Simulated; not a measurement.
Single-point calculation of Th₃N₄

System: Th₃N₄ (7 atoms in the cell).
Method: DFT PBE, scalar-relativistic, plane waves, PAW, no spin polarisation.

Figures and captions count atoms from 1; the log counts them from 0 in places.

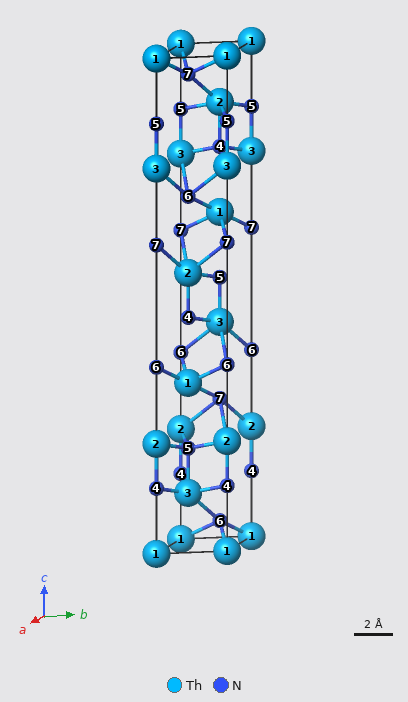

*The structure as given in the input (ball-and-stick view of the cell 3 times as large as that of the calculation, set on its symmetry axes, seen slightly off an axis; atoms are numbered from 1 in the order of the input).*

Near neighbours in the crystal (not all of them lie inside the picture): Th has 6 N at 2.53 Å; Th has 7 N at 2.31 to 2.91 Å; N has 4 Th at 2.31 to 2.47 Å; N has 6 Th at 2.53 to 2.91 Å.

### Input file
```yaml
crystal:
  lattice:
    - [1.9374993311, 1.1186157603, 9.1299968474]
    - [-1.9374993311, 1.1186157603, 9.1299968474]
    - [0.0, -2.2372315205, 9.1299968474]
  atoms:
    - { symbol: Th, position: [0.0, 0.0, 0.0] }
    - { symbol: Th, position: [0.2221, 0.2221, 0.2221] }
    - { symbol: Th, position: [0.7779, 0.7779, 0.7779] }
    - { symbol: "N", position: [0.132, 0.132, 0.132] }
    - { symbol: "N", position: [0.868, 0.868, 0.868] }
    - { symbol: "N", position: [0.3766, 0.3766, 0.3766] }
    - { symbol: "N", position: [0.6234, 0.6234, 0.6234] }
basis:
  ecutwfc: 420
  ecutrho_ratio: 4
kpoints:
  mp_grid: { grid: [8, 8, 8] }
hamiltonian:
  xc: pbe
scf:
  occupations: { method: gaussian, width: 0.05 }
output:
  forces: true
  stress: true
  eigenvalues: true
```

Machine: 8 threads of Arm Neoverse V2, 24 GiB of memory available, shared host.

Run as:
```bash
dft run input.yaml --threads 8 --pin off --max-ram 12288MiB --backend cpu --events-out ev --progress --plain --runs-dir out
```

### Log
```
basis.fft_grid_basis auto: the FFT boxes are laid along the combinations [[1, 0, -1], [0, 1, -1], [0, 0, 1]] of the cell's own vectors, 3.875, 3.875 and 9.400 Å long. The dense box has 27×27×64 points. Along the cell's own vectors, as sized, it would have 64×64×64, 5.62 times as many. Of the 12 symmetry operations that the crystal satisfies within crystal.symmetry.tolerance (time reversal apart; of a slab, those that keep its plane) the dense box along the cell's own vectors carries 12, and the one as laid loses 8 of those. basis.fft_grid_basis: typed keeps the cell's own vectors: state it where this run's energies or levels are differenced outside the engine with another run's, or held beside a run that keeps those vectors.
Engine: dft, aarch64-unknown-linux-gnu
Pseudopotentials: kind: paw
Pseudopotential: Th, paw, valence charge 12, recommended cutoff 420 eV (normal), Th.paw
Pseudopotential: N, paw, valence charge 5, recommended cutoff 420 eV (normal), N.paw
Functional definition: PBE
  parameter kappa = 0.804
  parameter beta = 0.06672455060314922
  exchange = pbe_x(kappa = kappa, mu = beta*pi^2/3)
  correlation = pbe_c(beta = beta)
Crystal: 7 atoms, lattice volume = 118.726 Å³
Basis set: ecut = 420 eV, 2335 PW (Γ), FFT grids on a1−a3, a2−a3, a3, exchange–correlation on 54×54×128 points (8 copies of the dense FFT grid, shifted against one another)
Bands: 35, of which v1, the nominal top of the filled ones, is band 28 counted from 1 (27 counted from 0)
Symmetry: 12 space group operations
Space group: R-3m (ITA 166), of the structure as read, at distance tolerance 4.9e-5 Å
k-points: 65 of 512
Non-local potential: Th, projectors of the file, l = 0: 3, l = 1: 2, l = 2: 2, l = 3: 3
Non-local potential: N, projectors of the file, l = 0: 2, l = 1: 2, l = 2: 1
PAW form: soft (Blöchl's): semilocal exchange-correlation on the pseudo side does not see the compensation charge
PAW one-centre angular grid: Th, 590 points (default); XC on 64 Gauss nodes
PAW one-centre angular grid: N, 110 points (default); XC on 64 Gauss nodes
Initial density: superposition of atomic densities (neutral atoms: chi_scale 0, normalization atom), corrected by the library's trained network
Initial wavefunctions: pseudopotential atomic-orbital guess
Functional: x = pbe(κ = 0.804, μ = 0.2195149727645171), c = pbe(β = 0.06672455060314922)
SCF iter   1: F=—  HF=-41248.112388 eV  |F-HF|=—  |Δ(HF+E_count)|=         —  Δρ=3.74e-3  dr2=1.13e-2  ethr=1.77e-3  ⟨swp⟩=5.2  Hψ=10348  notcnv=0
preconditioner: auto → Resta (q_TF=auto, 2.407 Å⁻¹)  ε∞=5.3  [insulator: Δε(μ)=1.528 eV  Ē_g=11.555 eV  σ=0.050 eV  W_gap=1.00  n_scr=30 (ndim 8)  ℏωp=24.1 eV  f_vac=0.000  D(μ)=0.00/eV (n_scr^D=0)  ε∞_Penn≈5.3]
SCF iter   2: F=—  HF=-41248.115329 eV  |F-HF|=—  |Δ(HF+E_count)|=   2.94e-3  Δρ=2.08e-3  dr2=2.34e-3  ethr=2.02e-5  ⟨swp⟩=2.2  Hψ=4821  notcnv=0  defer=93
SCF iter   3: F=—  HF=-41248.116973 eV  |F-HF|=—  |Δ(HF+E_count)|=   1.64e-3  Δρ=9.63e-4  dr2=9.15e-4  ethr=4.17e-6  ⟨swp⟩=2.0  Hψ=3200  notcnv=0  defer=42
automatic band count: iteration 3 solves 34 bands in place of 35: the levels show a gap, and the empty bands left out lie too high to hold charge; the band table lists the bands solved (type scf.n_extra_bands for more)
SCF iter   4: F=—  HF=-41248.117244 eV  |F-HF|=—  |Δ(HF+E_count)|=   2.71e-4  Δρ=2.02e-4  dr2=5.21e-5  ethr=1.63e-6  ⟨swp⟩=2.0  Hψ=3123  notcnv=0  defer=42
SCF iter   5: F=—  HF=-41248.117280 eV  |F-HF|=—  |Δ(HF+E_count)|=   3.62e-5  Δρ=8.41e-5  dr2=9.79e-6  ethr=9.31e-8  ⟨swp⟩=2.8  Hψ=3776  notcnv=0  defer=47
SCF iter   6: F=—  HF=-41248.117283 eV  |F-HF|=—  |Δ(HF+E_count)|=   3.17e-6  Δρ=6.05e-5  dr2=5.58e-6  ethr=1.75e-8  ⟨swp⟩=2.0  Hψ=3138  notcnv=0  defer=48
SCF iter   7: F=—  HF=-41248.117283 eV  |F-HF|=—  |Δ(HF+E_count)|=   2.82e-7  Δρ=1.19e-5  dr2=1.42e-7  ethr=9.97e-9  ⟨swp⟩=2.0  Hψ=3104  notcnv=0  defer=48
SCF iter   8: F=-41248.117283 eV  HF=-41248.117283 eV  |F-HF|=5.61e-9  |Δ(HF+E_count)|=   1.84e-7  Δρ=1.98e-6  dr2=4.48e-9  ethr=1.79e-10  ⟨swp⟩=9.4  Hψ=9797  notcnv=0
SCF 1 converged in 8 iterations: F = -41248.117283 eV  dr2 = 4.48e-9
  greatest PAW one-centre occupation: 0.979 electrons in one spin orbital (limit 2), on the Th atom at site 2 (counted from 0), in its partial waves of l = 0
SCF converged after 8 iterations
Free energy (F): -41248.117283 eV
Harris-Foulkes:  -41248.117283 eV  (|F-HF|=5.61e-9)
Internal energy: -41248.117283 eV  (E = F + TS)
E sigma→0 (E₀):  -41248.117283 eV
Fermi energy:    14.520252 eV
--- Per-component energies (eV) ---
  E_band       = 111.443973
  E_kinetic    = 1202.795901
  E_local      = -1620.028056  (includes V_loc(G=0)·N_el)
  E_nonlocal   = 660.209522
  E_hartree    = 462.963740
  E_xc         = -1410.963157
  E_vxc        = -842.969209  (∫ρ·V_xc dr)
  E_paw        = -36653.833979  (= ΣΔE_a)
  E_vpaw       = -214.492294  (= ΣTr[D̂ρ^β])
  E_aug_tail   = 0.000371  (compensation charges beyond the density's cutoff)
  E_ewald      = -3889.261626
  E_smearing   = -0.000000  (= −TS)
  E_closure    = -0.000000  (closes the sum)
  Σ components = -41248.117283   (vs F -41248.117283, Δ=0.00e0)
--- Forces (eV/Å), atoms counted from 1 ---
  atom   1  Th     0.00000000    -0.00000000     0.00000000
  atom   2  Th     0.00000000     0.00000000     0.03314748
  atom   3  Th     0.00000000    -0.00000000    -0.03314748
  atom   4  N      0.00000000     0.00000000     0.12322137
  atom   5  N      0.00000000    -0.00000000    -0.12322137
  atom   6  N      0.00000000     0.00000000     0.09230530
  atom   7  N      0.00000000    -0.00000000    -0.09230530
  max |Σ_I F_I| component: 9.86e-32 eV/Å
--- Stress (GPa, compression-positive) ---
        0.892606       0.000000       0.000000
        0.000000       0.892606      -0.000000
        0.000000      -0.000000       0.592853
  P = ⅓ Tr σ = 0.7927 GPa (7.927 kbar)
--- Band table (eV; the first three rows and the last of 65) ---
  k-point 0: bands = ["-24.2132", "-24.0392", "-23.9701", "-3.6047", "-3.3725", "-1.9077", "-1.9077", "-1.8250", "-1.8250", "-1.6757", "-1.6757", "-1.5363", "0.8814", "0.9015", "2.4266", "2.9751", "10.3111", "10.3111", "10.5350", "10.7196", "10.7196", "11.2521", "11.3834", "11.4606", "11.4606", "12.7486", "12.7486", "13.2147", "15.6494", "15.9704", "16.2379", "16.2379", "16.7387", "16.8927"]
  k-point 1: bands = ["-24.2013", "-24.0270", "-23.9611", "-3.6350", "-3.3176", "-2.3521", "-2.1762", "-1.9973", "-1.9784", "-1.8809", "-1.7027", "-1.5691", "1.3812", "1.4692", "2.5466", "2.8097", "10.2632", "10.4294", "10.5285", "10.9157", "10.9449", "10.9509", "11.5167", "11.5326", "12.1253", "12.3903", "12.7566", "13.0962", "15.6988", "15.8175", "16.4020", "16.6147", "16.7170", "16.9026"]
  k-point 2: bands = ["-24.1728", "-23.9959", "-23.9404", "-3.7793", "-3.4949", "-2.9423", "-2.7439", "-2.2655", "-2.1262", "-2.0214", "-1.7741", "-1.6599", "1.9701", "2.1970", "2.5492", "3.0290", "10.1454", "10.4601", "10.9834", "11.1014", "11.2334", "11.3261", "11.5497", "11.8904", "12.3470", "12.4976", "12.8458", "13.0002", "15.4579", "16.1093", "16.6423", "16.7556", "16.9641", "17.1279"]
  k-point 64: bands = ["-24.2093", "-24.0521", "-23.9611", "-3.8829", "-2.7528", "-2.0484", "-1.9347", "-1.9347", "-1.7595", "-1.7595", "-1.7144", "-1.7144", "0.8575", "1.5841", "1.7885", "3.1391", "10.3984", "10.4613", "10.4613", "10.5504", "10.5504", "10.8616", "11.4148", "11.4148", "12.2331", "12.6816", "12.8382", "12.8382", "15.8016", "16.3919", "16.3919", "16.5236", "16.5317", "16.7325"]
```

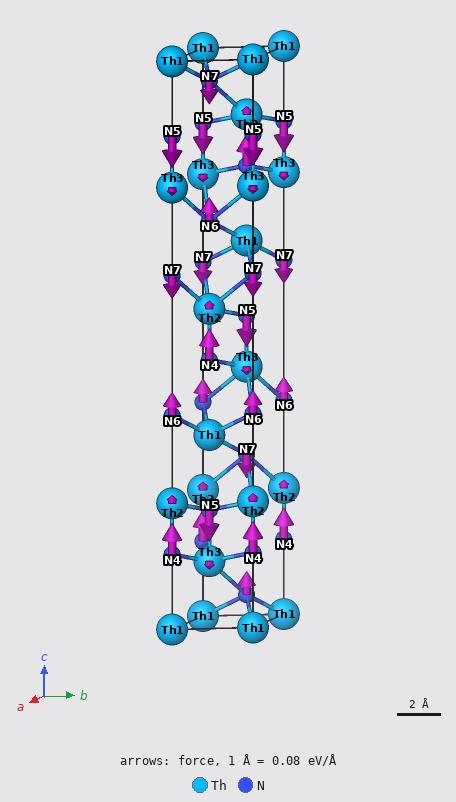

*Forces on the atoms as pink arrows (ball-and-stick view of the cell 3 times as large as that of the calculation, set on its symmetry axes, seen slightly off an axis; atoms are numbered from 1 in the order of the input).*

The largest act on N4, N5 (0.12 eV/Å); N6, N7 (0.09 eV/Å). The geometry is not a stationary point of this energy.

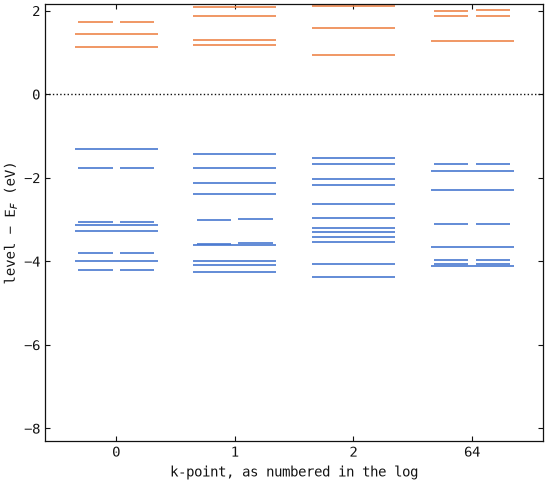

*Kohn–Sham levels near the Fermi level (dotted) at the few k-points that the log prints; levels within 0.02 eV of each other stand side by side.*

Among these points the highest filled and lowest empty levels are 2.24 eV apart; the gap on the full mesh, 1.54 eV, has an edge at a point that isn't printed.

### Key numbers

- outcome: converged
- space group (tolerance 0.01 Å): R-3m (166)
- electrons treated: 56
- free energy: −41248.1173 eV
- Fermi energy: 14.520 eV
- gap on the k-point mesh: 1.54 eV
- pressure: 0.79 GPa
- largest force (length of the vector): 0.123 eV/Å
- wall time: 2 s (CPU time 14 s)
- peak memory: 0.68 GiB

### Remarks

Spin–orbit coupling is left out, which matters for Th.
